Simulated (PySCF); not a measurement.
**C$_{7}$H$_{9}$ (SMILES C=C/C(C)=C1\[CH]C1) (doublet): density, localisation and related maps**

```csv
atom,x (Å),y (Å),z (Å)
C,2.5582,-0.7580,-0.1381
C,1.2272,-0.9504,-0.1557
C,0.2398,0.0614,0.0030
C,0.6207,1.4938,0.2070
C,-1.0925,-0.2842,-0.0304
C,-2.0767,-1.1820,-0.1494
C,-2.4984,0.2285,0.0638
H,3.2428,-1.5780,-0.2651
H,2.9967,0.2143,0.0028
H,0.8439,-1.9527,-0.3017
H,1.2017,1.8595,-0.6401
H,1.2350,1.6028,1.1012
H,-0.2679,2.1105,0.3141
H,-2.4153,-2.1772,-0.2894
H,-2.9237,0.7926,-0.7619
H,-2.8989,0.5281,1.0285
```

Geometry: GFN2-xTB.

The calculation used PySCF, UKS B3LYP, pcH-1 on C H, non-relativistic, mean-field spin-orbit, GIAO.

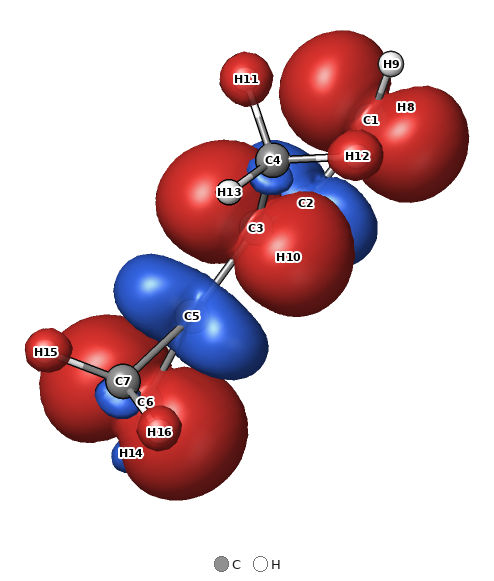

Figure 1. Isosurfaces of the spin density (α minus β) at +0.02 (red) and −0.02 e/Å³ (blue), seen at an oblique angle.

Question: Describe the spin distribution.

Answer: The unpaired spin (1 electron) lies mostly on C6 (about 0.4), C3 (about 0.3) and C1 (about 0.2), in electrons by Hirshfeld's partition.

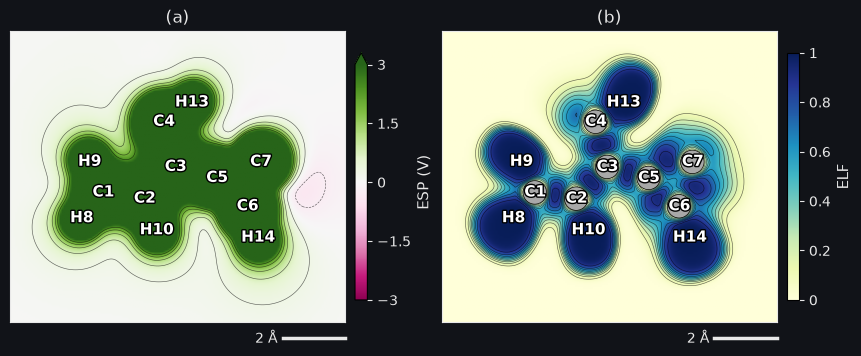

Figure 2. (a) electrostatic potential; (b) electron localisation function on the plane of atoms C6, C5 and C7. Grey discs cover the atomic cores in the ELF map.

Question: What do the fields say about this system?

Answer: Atoms in the plane: C and H. C–C (1.34 Å): the ELF peaks at about 0.85 between the atoms (a short, multiple covalent bond). C–H (1.06 Å): the ELF climbs to about 1 towards the hydrogen, as it does in any bond to H: a covalent bond by its length. C–C (1.42 Å): the ELF peaks at about 0.95 between the atoms, as expected for localised, covalent bonding. C–C (1.49 Å): the ELF peaks at about 0.85 between the atoms, as expected for localised, covalent bonding. In this plane, outside the dense part of the molecule, the potential is most negative (−0.4 V) near C7.

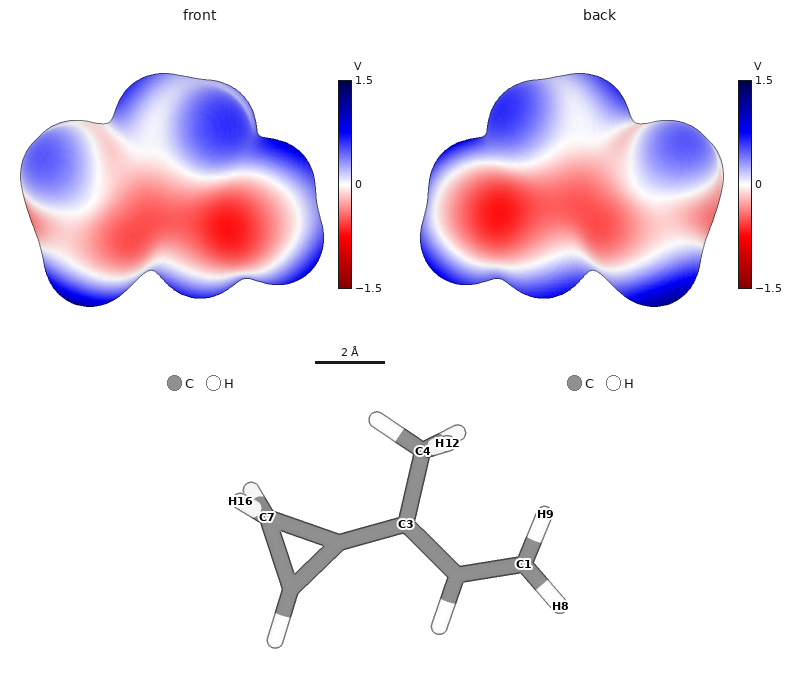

Figure 3. The electrostatic potential painted on the density surface at 0.002 e/bohr³, seen from the front and from behind; red is negative and blue positive. The bare structure is drawn below in the same view.

Question: Which sites attract a positive test charge, and which a negative one?

Answer: A positive charge is drawn to the negative regions and a negative charge to the positive ones. The most negative region (about −0.7 V, or −16 kcal/mol for a unit charge) lies over the π face of C1 and C2, the most positive (about +1.1 V, or +25 kcal/mol for a unit charge) over H14.

The PySCF run behind this (16 atoms in its input) needed 53 s on one thread of Arm Neoverse V1, with a peak memory of 1.1 GiB. The host was shared, so the time is rough.
